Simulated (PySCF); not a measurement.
# C₄H₇BO: core binding energies at several levels of theory, part 3 of 3

PySCF 2.14.0. Atoms count from 0.

### 8 Core holes by ΔSCF: SCAN, X2C

What the job is given:

```
{"job": {"kind": "xps", "basis": "pcX-1"}, "charge": 0, "multiplicity": 1}
B      2.425902    -0.346678     0.678249
C      1.027898    -0.562152     0.041745
O      0.258503     0.594845    -0.108986
C     -0.986367     0.368404    -0.688899
C     -2.171578     0.073788     0.163040
C     -2.092605     1.275849    -0.337541
H      2.816452     0.742648     1.021729
H      3.130801    -1.318368     0.830870
H      1.185933    -1.088409    -0.930881
H      0.505771    -1.331441     0.661205
H     -0.896128    -0.065459    -1.702330
H     -2.695008    -0.640457     0.794898
H     -2.497162     2.280957    -0.433711
```

With the program's defaults for keys left out, this is: delta-SCF UKS SCAN, pcX-1 on the ionised atom, pcseg-1 elsewhere, spin-free X2C.

What it wrote:

```text
ground state, core basis on atom 0 (B), 129 functions
  cycle   1  E = -256.42500146  |g| = 5.63e-01
  cycle   2  E = -256.31527027  |g| = 9.28e-01
  cycle   3  E = -256.49417014  |g| = 1.41e-01
  cycle   4  E = -256.49823723  |g| = 3.99e-02
  cycle   5  E = -256.49853932  |g| = 2.06e-02
  cycle   6  E = -256.49864085  |g| = 6.57e-03
  cycle   7  E = -256.49865232  |g| = 9.54e-04
  cycle   8  E = -256.49865191  |g| = 3.80e-04
  E(ground) = -256.51189056 Eh
hole in B 1s of atom 0
  cycle   1  E = -248.88915038  |g| = 1.14e+00
  cycle   2  E = -246.94444745  |g| = 1.89e+00
  cycle   3  E = -249.08319418  |g| = 5.56e-01
  cycle   4  E = -249.28767723  |g| = 1.66e-01
  cycle   5  E = -249.17319455  |g| = 3.65e-01
  cycle   6  E = -249.30029150  |g| = 1.21e-01
  cycle   7  E = -249.30282339  |g| = 6.87e-02
  cycle   8  E = -249.28309668  |g| = 1.96e-01
  cycle   9  E = -249.30435047  |g| = 9.75e-02
  cycle  10  E = -249.30825947  |g| = 5.69e-02
  cycle  11  E = -249.30978128  |g| = 3.30e-02
  cycle  12  E = -249.31028039  |g| = 1.82e-02
  cycle  13  E = -249.31048232  |g| = 4.39e-03
  cycle  14  E = -249.31049165  |g| = 1.10e-03
  cycle  15  E = -249.31049367  |g| = 4.98e-04
  E(ion) = -249.32336836 Eh   <S^2> = 1.3193   hole on atom = 1.000   binding energy = 195.610 eV
ground state, core basis on atom 1 (C), 129 functions
  cycle   1  E = -256.49996319  |g| = 3.12e-02
  cycle   2  E = -256.49981771  |g| = 3.71e-02
  cycle   3  E = -256.50014044  |g| = 3.85e-03
  cycle   4  E = -256.50014335  |g| = 2.04e-03
  cycle   5  E = -256.50014467  |g| = 7.55e-04
  cycle   6  E = -256.50014507  |g| = 1.44e-04
  E(ground) = -256.51207280 Eh
hole in C 1s of atom 1
  cycle   1  E = -245.22672317  |g| = 1.50e+00
  cycle   2  E = -243.66817439  |g| = 2.26e+00
  cycle   3  E = -245.65465708  |g| = 5.22e-01
  cycle   4  E = -245.73704562  |g| = 3.36e-01
  cycle   5  E = -245.77920369  |g| = 1.16e-01
  cycle   6  E = -245.78378748  |g| = 3.23e-02
  cycle   7  E = -245.78431069  |g| = 5.15e-03
  cycle   8  E = -245.78432983  |g| = 3.91e-03
  cycle   9  E = -245.78433686  |g| = 2.68e-03
  cycle  10  E = -245.78434260  |g| = 1.03e-03
  cycle  11  E = -245.78434287  |g| = 5.83e-04
  cycle  12  E = -245.78434293  |g| = 2.07e-04
  E(ion) = -245.79470524 Eh   <S^2> = 0.7714   hole on atom = 1.000   binding energy = 291.634 eV
ground state, core basis on atom 2 (O), 129 functions
  cycle   1  E = -256.50182709  |g| = 3.92e-02
  cycle   2  E = -256.50159023  |g| = 4.52e-02
  cycle   3  E = -256.50210999  |g| = 4.76e-03
  cycle   4  E = -256.50211457  |g| = 2.93e-03
  cycle   5  E = -256.50211727  |g| = 7.76e-04
  cycle   6  E = -256.50211737  |g| = 1.54e-04
  E(ground) = -256.51184619 Eh
hole in O 1s of atom 2
  cycle   1  E = -235.91279820  |g| = 2.22e+00
  cycle   2  E = -234.94713634  |g| = 2.44e+00
  cycle   3  E = -236.57225651  |g| = 6.00e-01
  cycle   4  E = -236.67381806  |g| = 3.27e-01
  cycle   5  E = -236.72638290  |g| = 7.65e-02
  cycle   6  E = -236.72848435  |g| = 2.58e-02
  cycle   7  E = -236.72875121  |g| = 1.26e-02
  cycle   8  E = -236.72882879  |g| = 4.00e-03
  cycle   9  E = -236.72883683  |g| = 9.93e-04
  cycle  10  E = -236.72883733  |g| = 3.33e-04
  E(ion) = -236.74024851 Eh   <S^2> = 0.7623   hole on atom = 1.000   binding energy = 538.013 eV
ground state, core basis on atom 3 (C), 129 functions
  cycle   1  E = -256.50148728  |g| = 2.88e-02
  cycle   2  E = -256.50131308  |g| = 3.72e-02
  cycle   3  E = -256.50161403  |g| = 6.42e-03
  cycle   4  E = -256.50161966  |g| = 3.91e-03
  cycle   5  E = -256.50162230  |g| = 6.75e-04
  cycle   6  E = -256.50162277  |g| = 3.16e-04
  E(ground) = -256.51316094 Eh
hole in C 1s of atom 3
  cycle   1  E = -245.19618072  |g| = 1.51e+00
  cycle   2  E = -243.90574250  |g| = 2.21e+00
  cycle   3  E = -245.68898109  |g| = 4.03e-01
  cycle   4  E = -245.74513225  |g| = 1.73e-01
  cycle   5  E = -245.75477207  |g| = 1.02e-01
  cycle   6  E = -245.75867355  |g| = 2.51e-02
  cycle   7  E = -245.75897142  |g| = 1.05e-02
  cycle   8  E = -245.75902592  |g| = 5.52e-03
  cycle   9  E = -245.75904736  |g| = 1.86e-03
  cycle  10  E = -245.75905101  |g| = 9.54e-04
  cycle  11  E = -245.75905094  |g| = 3.68e-04
  E(ion) = -245.76893328 Eh   <S^2> = 0.7744   hole on atom = 1.000   binding energy = 292.365 eV
ground state, core basis on atom 4 (C), 129 functions
  cycle   1  E = -256.50138166  |g| = 4.36e-02
  cycle   2  E = -256.50031185  |g| = 7.72e-02
  cycle   3  E = -256.50175755  |g| = 1.33e-02
  cycle   4  E = -256.50179708  |g| = 5.62e-03
  cycle   5  E = -256.50180554  |g| = 8.04e-04
  cycle   6  E = -256.50180488  |g| = 2.46e-04
  E(ground) = -256.51429588 Eh
hole in C 1s of atom 4
  cycle   1  E = -245.23874031  |g| = 1.51e+00
  cycle   2  E = -242.54282051  |g| = 2.32e+00
  cycle   3  E = -245.49312879  |g| = 7.05e-01
  cycle   4  E = -245.71803273  |g| = 4.45e-01
  cycle   5  E = -245.79495753  |g| = 1.84e-01
  cycle   6  E = -245.81013767  |g| = 3.76e-02
  cycle   7  E = -245.81092454  |g| = 1.70e-02
  cycle   8  E = -245.81106690  |g| = 7.58e-03
  cycle   9  E = -245.81112286  |g| = 3.45e-03
  cycle  10  E = -245.81115013  |g| = 2.56e-03
  cycle  11  E = -245.81116020  |g| = 1.49e-03
  cycle  12  E = -245.81116612  |g| = 6.44e-04
  cycle  13  E = -245.81116701  |g| = 3.50e-04
  E(ion) = -245.82281115 Eh   <S^2> = 0.8075   hole on atom = 1.000   binding energy = 290.930 eV
```

It took 46 s on 1 thread of Arm Neoverse N1, shared host; peak memory 0.58 GiB.

The holes in one table. −ε is the ground-state orbital energy:

| hole | stands for | environment | ΔSCF (eV) | −ε (eV) | ⟨S²⟩ |
| --- | --- | --- | --- | --- | --- |
| B1s on B0 | B0 | boron bonded to C, 2 H | 195.61 (doubtful) | 180.1 | 1.319 |
| C1s on C1 | C1 | sp3 CH2 bonded to B and O | 291.63 | 274.4 | 0.771 |
| O1s on O2 | O2 | ether oxygen | 538.01 | 516.2 | 0.762 |
| C1s on C3 | C3 | three-membered-ring carbon | 292.37 | 275.3 | 0.774 |
| C1s on C4 | C4, C5 | alkene CH | 290.93 | 274.1 | 0.808 |

Each hole run stands for the others of its class of like atoms.

Doubtful: the ion did not converge, its hole moved, or its ⟨S²⟩ is well above 0.75.

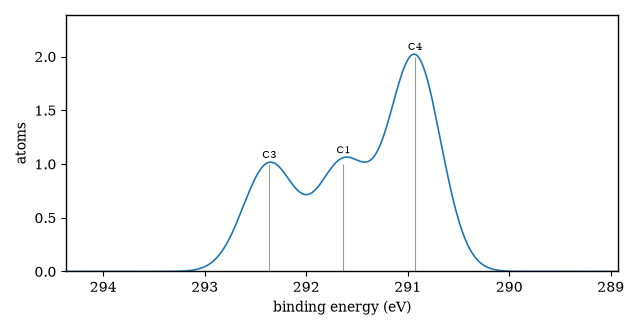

The C1s photoelectron lines, weighted by the number of atoms. Lines are broadened to a width of 0.60 eV (Gaussian).

### 9 X-ray photoelectron lines: SCAN, X2C

Settings changed since step 8:

```diff
@@ -1,2 +1,2 @@
-{"job": {"kind": "xps", "basis": "pcX-1"}, "charge": 0, "multiplicity": 1}
+{"job": {"kind": "xps", "basis": "def2-TZVP"}, "charge": 0, "multiplicity": 1}
 B      2.425902    -0.346678     0.678249
```

Method: delta-SCF UKS SCAN, def2-TZVP on the ionised atom, pcseg-1 elsewhere, spin-free X2C.

What it wrote:

```text
ground state, core basis on atom 0 (B), 136 functions
  cycle   1  E = -256.43790725  |g| = 5.63e-01
  cycle   2  E = -256.32615454  |g| = 9.33e-01
  cycle   3  E = -256.50736769  |g| = 1.45e-01
  cycle   4  E = -256.51169806  |g| = 4.03e-02
  cycle   5  E = -256.51200912  |g| = 2.05e-02
  cycle   6  E = -256.51210709  |g| = 6.76e-03
  cycle   7  E = -256.51211941  |g| = 1.03e-03
  cycle   8  E = -256.51212159  |g| = 4.09e-04
  E(ground) = -256.52539896 Eh
hole in B 1s of atom 0
  cycle   1  E = -248.89927486  |g| = 1.12e+00
  cycle   2  E = -247.01279768  |g| = 1.73e+00
  cycle   3  E = -249.04139618  |g| = 6.04e-01
  cycle   4  E = -249.26583569  |g| = 1.80e-01
  cycle   5  E = -249.11256349  |g| = 5.27e-01
  cycle   6  E = -249.21147908  |g| = 3.15e-01
  cycle   7  E = -249.29872156  |g| = 9.85e-02
  cycle   8  E = -249.26544352  |g| = 2.29e-01
  cycle   9  E = -249.27193037  |g| = 2.14e-01
  cycle  10  E = -249.27421811  |g| = 2.02e-01
  cycle  11  E = -249.28510337  |g| = 1.70e-01
  cycle  12  E = -249.29915745  |g| = 1.10e-01
  cycle  13  E = -249.30656785  |g| = 3.81e-02
  cycle  14  E = -249.30733606  |g| = 1.68e-02
  cycle  15  E = -249.30733430  |g| = 1.53e-02
  cycle  16  E = -249.30747889  |g| = 8.41e-03
  cycle  17  E = -249.30753602  |g| = 2.08e-03
  cycle  18  E = -249.30753175  |g| = 3.02e-03
  cycle  19  E = -249.30753906  |g| = 2.38e-04
  E(ion) = -249.32087876 Eh   <S^2> = 1.3007   hole on atom = 1.000   binding energy = 196.045 eV
ground state, core basis on atom 1 (C), 136 functions
  cycle   1  E = -256.52116160  |g| = 1.69e-02
  cycle   2  E = -256.52116849  |g| = 1.45e-02
  cycle   3  E = -256.52122216  |g| = 4.39e-03
  cycle   4  E = -256.52122542  |g| = 2.17e-03
  cycle   5  E = -256.52122665  |g| = 7.47e-04
  cycle   6  E = -256.52122706  |g| = 1.78e-04
  E(ground) = -256.53352261 Eh
hole in C 1s of atom 1
  cycle   1  E = -245.24746483  |g| = 1.47e+00
  cycle   2  E = -243.71545296  |g| = 2.13e+00
  cycle   3  E = -245.64534064  |g| = 5.47e-01
  cycle   4  E = -245.74782444  |g| = 3.26e-01
  cycle   5  E = -245.78673142  |g| = 1.18e-01
  cycle   6  E = -245.79156140  |g| = 3.45e-02
  cycle   7  E = -245.79216651  |g| = 5.32e-03
  cycle   8  E = -245.79218787  |g| = 3.67e-03
  cycle   9  E = -245.79219460  |g| = 2.97e-03
  cycle  10  E = -245.79220045  |g| = 1.08e-03
  cycle  11  E = -245.79220142  |g| = 6.58e-04
  cycle  12  E = -245.79220139  |g| = 2.06e-04
  E(ion) = -245.80259618 Eh   <S^2> = 0.7705   hole on atom = 1.000   binding energy = 292.003 eV
ground state, core basis on atom 2 (O), 136 functions
  cycle   1  E = -256.54605742  |g| = 3.66e-02
  cycle   2  E = -256.54556613  |g| = 6.08e-02
  cycle   3  E = -256.54628170  |g| = 6.84e-03
  cycle   4  E = -256.54628731  |g| = 2.88e-03
  cycle   5  E = -256.54629069  |g| = 8.10e-04
  cycle   6  E = -256.54628961  |g| = 3.93e-04
  E(ground) = -256.55699292 Eh
hole in O 1s of atom 2
  cycle   1  E = -235.94888733  |g| = 2.14e+00
  cycle   2  E = -234.99823987  |g| = 2.25e+00
  cycle   3  E = -236.55882515  |g| = 6.57e-01
  cycle   4  E = -236.70176475  |g| = 3.11e-01
  cycle   5  E = -236.74794767  |g| = 8.66e-02
  cycle   6  E = -236.75080694  |g| = 2.66e-02
  cycle   7  E = -236.75111546  |g| = 1.09e-02
  cycle   8  E = -236.75117192  |g| = 3.85e-03
  cycle   9  E = -236.75117963  |g| = 9.90e-04
  cycle  10  E = -236.75118019  |g| = 3.59e-04
  E(ion) = -236.76292760 Eh   <S^2> = 0.7621   hole on atom = 1.000   binding energy = 538.624 eV
ground state, core basis on atom 3 (C), 136 functions
  cycle   1  E = -256.52425790  |g| = 5.28e-02
  cycle   2  E = -256.52307975  |g| = 9.54e-02
  cycle   3  E = -256.52473475  |g| = 5.02e-03
  cycle   4  E = -256.52473855  |g| = 2.70e-03
  cycle   5  E = -256.52474039  |g| = 1.10e-03
  cycle   6  E = -256.52474126  |g| = 3.33e-04
  E(ground) = -256.53677840 Eh
hole in C 1s of atom 3
  cycle   1  E = -245.21958988  |g| = 1.48e+00
  cycle   2  E = -243.97116138  |g| = 2.08e+00
  cycle   3  E = -245.68015140  |g| = 4.45e-01
  cycle   4  E = -245.75717634  |g| = 1.59e-01
  cycle   5  E = -245.76523541  |g| = 9.95e-02
  cycle   6  E = -245.76893435  |g| = 2.66e-02
  cycle   7  E = -245.76927801  |g| = 1.00e-02
  cycle   8  E = -245.76932600  |g| = 5.51e-03
  cycle   9  E = -245.76934850  |g| = 2.07e-03
  cycle  10  E = -245.76935236  |g| = 8.84e-04
  cycle  11  E = -245.76935364  |g| = 3.99e-04
  E(ion) = -245.77937421 Eh   <S^2> = 0.7734   hole on atom = 1.000   binding energy = 292.724 eV
ground state, core basis on atom 4 (C), 136 functions
  cycle   1  E = -256.52230660  |g| = 2.02e-02
  cycle   2  E = -256.52211898  |g| = 3.34e-02
  cycle   3  E = -256.52239337  |g| = 6.70e-03
  cycle   4  E = -256.52240226  |g| = 3.79e-03
  cycle   5  E = -256.52240499  |g| = 4.41e-04
  E(ground) = -256.53557055 Eh
hole in C 1s of atom 4
  cycle   1  E = -245.25901533  |g| = 1.47e+00
  cycle   2  E = -242.57194423  |g| = 2.19e+00
  cycle   3  E = -244.29661481  |g| = 1.30e+00
  cycle   4  E = -245.78622681  |g| = 2.46e-01
  cycle   5  E = -245.79360924  |g| = 2.30e-01
  cycle   6  E = -245.81691678  |g| = 4.99e-02
  cycle   7  E = -245.81791899  |g| = 1.69e-02
  cycle   8  E = -245.81805274  |g| = 6.84e-03
  cycle   9  E = -245.81809358  |g| = 2.77e-03
  cycle  10  E = -245.81811394  |g| = 1.92e-03
  cycle  11  E = -245.81812290  |g| = 1.28e-03
  cycle  12  E = -245.81812591  |g| = 1.03e-03
  cycle  13  E = -245.81812959  |g| = 3.18e-04
  E(ion) = -245.83005598 Eh   <S^2> = 0.8072   hole on atom = 1.000   binding energy = 291.312 eV
```

It took 52 s on 1 thread of Arm Neoverse N1, shared host; peak memory 0.58 GiB.

Binding energies by hole, beside the orbital energy of the ground state; the difference holds orbital relaxation and, for a density functional, its self-interaction error:

```csv
hole,stands for,environment,ΔSCF (eV),−ε (eV),⟨S²⟩
B1s on B0,B0,"boron bonded to C, 2 H",196.04 (doubtful),180.2,1.301
C1s on C1,C1,sp3 CH2 bonded to B and O,292.00,274.4,0.770
O1s on O2,O2,ether oxygen,538.62,516.5,0.762
C1s on C3,C3,three-membered-ring carbon,292.72,275.2,0.773
C1s on C4,"C4, C5",alkene CH,291.31,274.1,0.807
```

Each hole run stands for the others of its class of like atoms.

Doubtful: the ion did not converge, its hole moved, or its ⟨S²⟩ is well above 0.75.

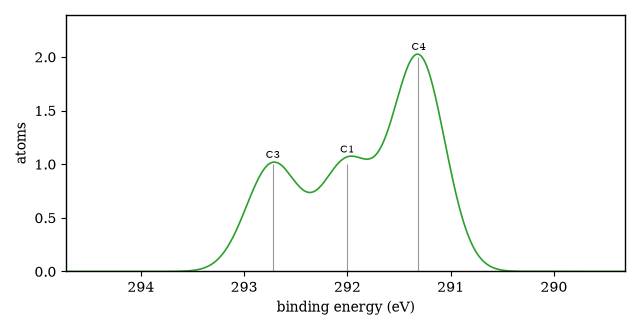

The C1s photoelectron lines, weighted by the number of atoms. Lines are broadened to a width of 0.60 eV (Gaussian).

### 10 Core holes by ΔSCF: SCAN, non-relativistic

Settings changed since step 9:

```diff
@@ -1,2 +1,2 @@
-{"job": {"kind": "xps", "basis": "def2-TZVP"}, "charge": 0, "multiplicity": 1}
+{"job": {"kind": "xps", "x2c": false}, "charge": 0, "multiplicity": 1}
 B      2.425902    -0.346678     0.678249
```

With the program's defaults for keys left out, this is: delta-SCF UKS SCAN, pcX-2 on the ionised atom, pcseg-1 elsewhere, non-relativistic.

What it wrote:

```text
ground state, core basis on atom 0 (B), 150 functions
  cycle   1  E = -256.32411795  |g| = 5.59e-01
  cycle   2  E = -256.21725315  |g| = 9.18e-01
  cycle   3  E = -256.39249751  |g| = 1.43e-01
  cycle   4  E = -256.39663663  |g| = 4.07e-02
  cycle   5  E = -256.39695751  |g| = 2.05e-02
  cycle   6  E = -256.39705700  |g| = 6.66e-03
  cycle   7  E = -256.39706899  |g| = 9.91e-04
  cycle   8  E = -256.39706915  |g| = 3.96e-04
  E(ground) = -256.41061741 Eh
hole in B 1s of atom 0
  cycle   1  E = -248.78588153  |g| = 1.14e+00
  cycle   2  E = -246.80309066  |g| = 1.93e+00
  cycle   3  E = -248.98940459  |g| = 5.48e-01
  cycle   4  E = -249.18216202  |g| = 2.08e-01
  cycle   5  E = -249.10419030  |g| = 3.38e-01
  cycle   6  E = -249.20081886  |g| = 9.18e-02
  cycle   7  E = -249.20774765  |g| = 5.90e-02
  cycle   8  E = -249.20245971  |g| = 8.99e-02
  cycle   9  E = -249.20524715  |g| = 8.39e-02
  cycle  10  E = -249.20961843  |g| = 2.32e-02
  cycle  11  E = -249.20991750  |g| = 6.47e-03
  cycle  12  E = -249.20992842  |g| = 4.47e-03
  cycle  13  E = -249.20993446  |g| = 3.71e-03
  cycle  14  E = -249.20994304  |g| = 1.93e-03
  cycle  15  E = -249.20994459  |g| = 1.21e-03
  cycle  16  E = -249.20994548  |g| = 9.41e-05
  E(ion) = -249.22283140 Eh   <S^2> = 1.3198   hole on atom = 1.000   binding energy = 195.590 eV
ground state, core basis on atom 1 (C), 150 functions
  cycle   1  E = -256.40675772  |g| = 3.96e-02
  cycle   2  E = -256.40676450  |g| = 1.29e-02
  cycle   3  E = -256.40677795  |g| = 1.10e-02
  cycle   4  E = -256.40680974  |g| = 2.20e-03
  cycle   5  E = -256.40680954  |g| = 7.43e-04
  cycle   6  E = -256.40680977  |g| = 1.94e-04
  E(ground) = -256.41871664 Eh
hole in C 1s of atom 1
  cycle   1  E = -245.13423373  |g| = 1.50e+00
  cycle   2  E = -243.50496061  |g| = 2.31e+00
  cycle   3  E = -245.56775464  |g| = 5.15e-01
  cycle   4  E = -245.64594229  |g| = 3.41e-01
  cycle   5  E = -245.68926617  |g| = 1.18e-01
  cycle   6  E = -245.69397750  |g| = 3.31e-02
  cycle   7  E = -245.69451516  |g| = 6.54e-03
  cycle   8  E = -245.69453655  |g| = 5.28e-03
  cycle   9  E = -245.69455036  |g| = 2.78e-03
  cycle  10  E = -245.69455674  |g| = 1.18e-03
  cycle  11  E = -245.69455666  |g| = 6.37e-04
  cycle  12  E = -245.69455763  |g| = 2.32e-04
  E(ion) = -245.70490138 Eh   <S^2> = 0.7721   hole on atom = 1.000   binding energy = 291.538 eV
ground state, core basis on atom 2 (O), 150 functions
  cycle   1  E = -256.43362466  |g| = 5.55e-02
  cycle   2  E = -256.43338724  |g| = 4.31e-02
  cycle   3  E = -256.43357470  |g| = 3.16e-02
  cycle   4  E = -256.43375617  |g| = 4.06e-03
  cycle   5  E = -256.43375830  |g| = 9.26e-04
  cycle   6  E = -256.43375911  |g| = 4.47e-04
  E(ground) = -256.44411408 Eh
hole in O 1s of atom 2
  cycle   1  E = -235.85008780  |g| = 2.22e+00
  cycle   2  E = -234.85251043  |g| = 2.49e+00
  cycle   3  E = -236.52461713  |g| = 5.91e-01
  cycle   4  E = -236.61665878  |g| = 3.41e-01
  cycle   5  E = -236.67385560  |g| = 7.71e-02
  cycle   6  E = -236.67596847  |g| = 2.56e-02
  cycle   7  E = -236.67622124  |g| = 1.32e-02
  cycle   8  E = -236.67630420  |g| = 4.21e-03
  cycle   9  E = -236.67631279  |g| = 1.14e-03
  cycle  10  E = -236.67631400  |g| = 3.85e-04
  E(ion) = -236.68747864 Eh   <S^2> = 0.7631   hole on atom = 1.000   binding energy = 537.605 eV
ground state, core basis on atom 3 (C), 150 functions
  cycle   1  E = -256.40959993  |g| = 6.48e-02
  cycle   2  E = -256.40838624  |g| = 9.68e-02
  cycle   3  E = -256.41005319  |g| = 1.40e-02
  cycle   4  E = -256.41008865  |g| = 4.53e-03
  cycle   5  E = -256.41009333  |g| = 1.48e-03
  cycle   6  E = -256.41009302  |g| = 3.75e-04
  E(ground) = -256.42182887 Eh
hole in C 1s of atom 3
  cycle   1  E = -245.10595681  |g| = 1.51e+00
  cycle   2  E = -243.76148407  |g| = 2.27e+00
  cycle   3  E = -245.60542527  |g| = 3.92e-01
  cycle   4  E = -245.65693908  |g| = 1.80e-01
  cycle   5  E = -245.66745895  |g| = 1.02e-01
  cycle   6  E = -245.67122239  |g| = 2.53e-02
  cycle   7  E = -245.67149596  |g| = 1.25e-02
  cycle   8  E = -245.67156544  |g| = 7.03e-03
  cycle   9  E = -245.67159475  |g| = 2.05e-03
  cycle  10  E = -245.67159969  |g| = 1.18e-03
  cycle  11  E = -245.67160096  |g| = 4.20e-04
  E(ion) = -245.68165397 Eh   <S^2> = 0.7749   hole on atom = 1.000   binding energy = 292.255 eV
ground state, core basis on atom 4 (C), 150 functions
  cycle   1  E = -256.40792059  |g| = 4.14e-02
  cycle   2  E = -256.40772575  |g| = 3.37e-02
  cycle   3  E = -256.40780036  |g| = 2.83e-02
  cycle   4  E = -256.40800042  |g| = 5.85e-03
  cycle   5  E = -256.40801023  |g| = 6.37e-04
  cycle   6  E = -256.40800941  |g| = 2.11e-04
  E(ground) = -256.42076668 Eh
hole in C 1s of atom 4
  cycle   1  E = -245.14662787  |g| = 1.51e+00
  cycle   2  E = -242.40084729  |g| = 2.36e+00
  cycle   3  E = -245.42351702  |g| = 6.86e-01
  cycle   4  E = -245.62747616  |g| = 4.53e-01
  cycle   5  E = -245.70819810  |g| = 1.77e-01
  cycle   6  E = -245.72191892  |g| = 3.61e-02
  cycle   7  E = -245.72263066  |g| = 1.79e-02
  cycle   8  E = -245.72279113  |g| = 9.28e-03
  cycle   9  E = -245.72286116  |g| = 3.96e-03
  cycle  10  E = -245.72289382  |g| = 2.96e-03
  cycle  11  E = -245.72290828  |g| = 1.78e-03
  cycle  12  E = -245.72291657  |g| = 7.68e-04
  cycle  13  E = -245.72291725  |g| = 4.00e-04
  E(ion) = -245.73478894 Eh   <S^2> = 0.8131   hole on atom = 1.000   binding energy = 290.780 eV
```

Wall time 52 s (1 thread of Arm Neoverse N1, shared host); peak memory 0.58 GiB.

The holes in one table. −ε is the ground-state orbital energy:

```
     hole  stands for                 environment          ΔSCF (eV)  −ε (eV)   ⟨S²⟩
B1s on B0          B0      boron bonded to C, 2 H  195.59 (doubtful)    180.2  1.320
C1s on C1          C1   sp3 CH2 bonded to B and O             291.54    274.4  0.772
O1s on O2          O2                ether oxygen             537.61    516.2  0.763
C1s on C3          C3  three-membered-ring carbon             292.26    275.3  0.775
C1s on C4      C4, C5                   alkene CH             290.78    274.1  0.813
```

Each hole run stands for the others of its class of like atoms.

Doubtful: the ion did not converge, its hole moved, or its ⟨S²⟩ is well above 0.75.

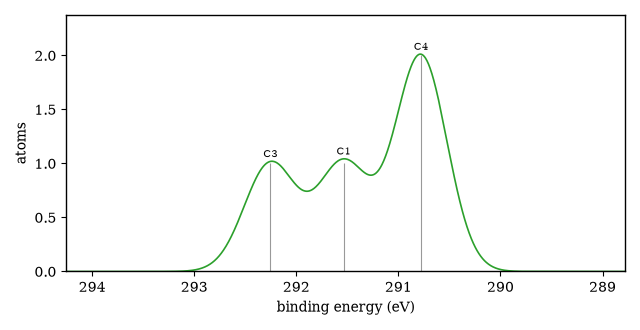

The C1s photoelectron lines, weighted by the number of atoms. Lines are broadened to a width of 0.60 eV (Gaussian).

### 11 Outcome

What follows sums up all 3 parts.

| quantity | value |
| --- | --- |
| point group | C1 |
| rotational constants (main isotopes) | 13.64, 1.92, 1.84 GHz |
| C1s binding energies, SCAN/pcX-2 | C3 292.36, C1 291.64, C4 290.88 eV |
| O1s binding energies, SCAN/pcX-2 | O2 537.99 eV |
| C1s binding energies, B3LYP/pcX-2 | C3 292.44, C1 291.67, C4 291.04 eV |
| O1s binding energies, B3LYP/pcX-2 | O2 537.79 eV |
| C1s binding energies, PBE0/pcX-2 | C3 291.92, C1 291.13, C4 290.51 eV |
| O1s binding energies, PBE0/pcX-2 | O2 537.35 eV |
| C1s binding energies, PBE/pcX-2 | C3 291.47, C1 290.75, C4 290.15 eV |
| O1s binding energies, PBE/pcX-2 | O2 537.11 eV |
| C1s binding energies, HF/pcX-2 (standing for 2 of 4 atoms) | C3 292.29, C1 291.44 eV |
| B1s binding energies, HF/pcX-2 | B0 196.34 eV |
| O1s binding energies, HF/pcX-2 | O2 537.19 eV |
| C1s binding energies, SCAN/pcX-1 | C3 292.37, C1 291.63, C4 290.93 eV |
| O1s binding energies, SCAN/pcX-1 | O2 538.01 eV |
| C1s binding energies, SCAN/def2-TZVP | C3 292.72, C1 292.00, C4 291.31 eV |
| O1s binding energies, SCAN/def2-TZVP | O2 538.62 eV |
| C1s binding energies, SCAN/pcX-2, non-relativistic | C3 292.26, C1 291.54, C4 290.78 eV |
| O1s binding energies, SCAN/pcX-2, non-relativistic | O2 537.61 eV |

What this shows: Single values in the summary come from the first sound run of each kind (SCAN/pcX-2), which need not be the best level. The start of the PBE0/def2-SVP relaxation was shaken at random by about 0.01 Å, so part of the energy gained, and of the first lengths quoted, undoes that. Over 5 steps the energy fell by 0.241 eV; of the close pairs, B0–H7 changed most, 1.138 to 1.210 Å. At SCAN/pcX-2: The C1s levels kept as sound span 1.47 eV, from C4 (alkene CH) up to C3 (three-membered-ring carbon). At B3LYP/pcX-2: The C1s levels kept as sound span 1.39 eV, from C4 (alkene CH) up to C3 (three-membered-ring carbon). At PBE0/pcX-2: The C1s levels kept as sound span 1.41 eV, from C4 (alkene CH) up to C3 (three-membered-ring carbon). At HF/pcX-2: C3 (three-membered-ring carbon) binds its C1s electron 0.85 eV more tightly than C1 (sp3 CH2 bonded to B and O). Only 2 of the 4 C atoms are covered by sound results. At SCAN/pcX-1: C3 (three-membered-ring carbon) binds its C1s electron 1.44 eV more tightly than C4 (alkene CH).
